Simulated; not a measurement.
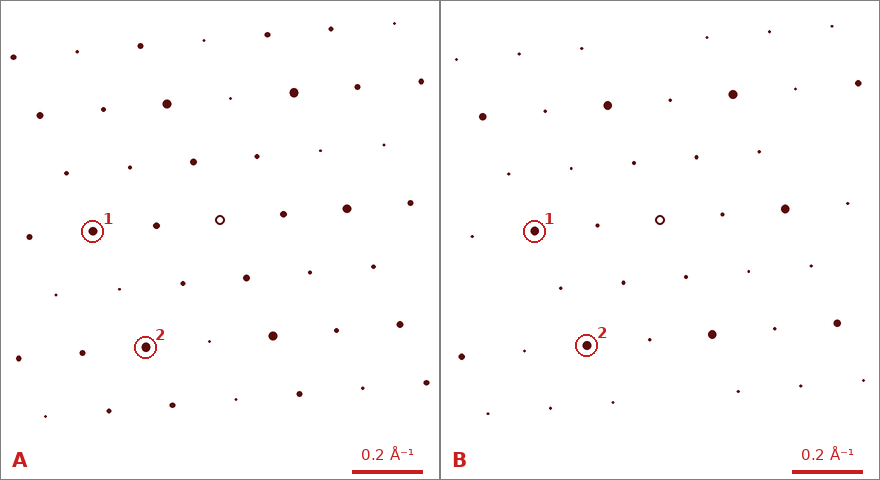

Kinematic electron diffraction patterns (200 kV, B = 0.5 Å², same scale) along [100] of the run's own cell, for the start and the end of one relaxation of K2SiSe6 with DFT, PAW plane waves, r2scan. k mesh 6×6×6. The start is a generated model structure, and the relaxation ends in the nearest stationary point of its symmetry, not necessarily the ground state. Spot 1 is 0 -2 0 and spot 2 is 0 -2 -2 in both.

Start structure:

```yaml
crystal:
  lattice:
    - [0.00000, 4.74902, 4.74902]
    - [4.74902, 0.00000, 4.74902]
    - [4.74902, 4.74902, 0.00000]
  atoms:
    - { symbol: K, position: [0.25000, 0.25000, 0.25000] }
    - { symbol: K, position: [0.75000, 0.75000, 0.75000] }
    - { symbol: Si, position: [0.00000, 0.00000, 0.00000] }
    - { symbol: Se, position: [0.79400, 0.20600, 0.20600] }
    - { symbol: Se, position: [0.20600, 0.79400, 0.20600] }
    - { symbol: Se, position: [0.20600, 0.79400, 0.79400] }
    - { symbol: Se, position: [0.79400, 0.20600, 0.79400] }
    - { symbol: Se, position: [0.20600, 0.20600, 0.79400] }
    - { symbol: Se, position: [0.79400, 0.79400, 0.20600] }
```

**Which pattern belongs to the start structure, and which to the relaxed one?**

A is the start: its cell gives d(1) = 2.742 Å, d(2) = 2.375 Å and an angle of 54.7°. B is the relaxed structure, with d(1) = 2.781 Å (+1.4 %), d(2) = 2.408 Å (+1.4 %) and 54.7°.

**Name reflections whose intensity changes strongly on relaxation.**

0 1 0 goes from 29 to 1.9 % of the strongest spot.

**Summarise the relaxation behind the change.**

The volume changed by +4.3 % to 24.83 Å³ an atom; with the mean shift removed, the atoms moved by up to 0.43 Å relative to the cell (Se most); the space group stayed Fm-3m (No. 225); the free energy fell by 1100 meV an atom. Relaxed cell: a = 6.811 Å, b = 6.811 Å, c = 6.811 Å, α = 60.00°, β = 60.00°, γ = 60.00°.

Cost: the run behind this (9 atoms in its input) took 3.5 min (wall time) on 2 threads of Arm Neoverse V1, with a peak memory of 1.2 GiB. The command was `dft run input.yaml --threads 2 --pin off --max-ram 2560MiB --backend cpu --events-out ev --progress --plain --runs-dir out`. The host was shared, so the time is rough. The program was a development build.
